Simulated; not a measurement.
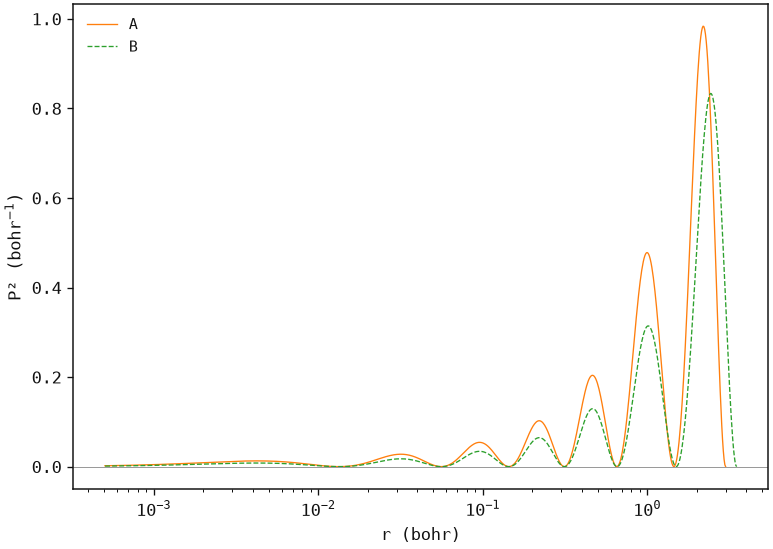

The einsteinium ion Es⁻ in [Rn] 5f12 7s2 was computed in two surroundings: the hard spherical wall at 3 bohr; the hard spherical wall at 3.5 bohr. Level of theory: scalar-relativistic Kohn-Sham, PBE, spin-unpolarised, spherical densities, finite nucleus. Computed with the in-house radial solver.

The plot shows P² of the 7s orbital in both runs (large components where relativistic).

**Assign A and B.**

A is the hard spherical wall at 3 bohr (⟨r⟩ = 1.90 bohr, eigenvalue 51.8 eV); B is the hard spherical wall at 3.5 bohr (⟨r⟩ = 2.21 bohr, eigenvalue 30.2 eV). The tighter surroundings squeeze the orbital.

Two timed runs behind this needed 0.18 s of wall time each, on one thread (processor not recorded).
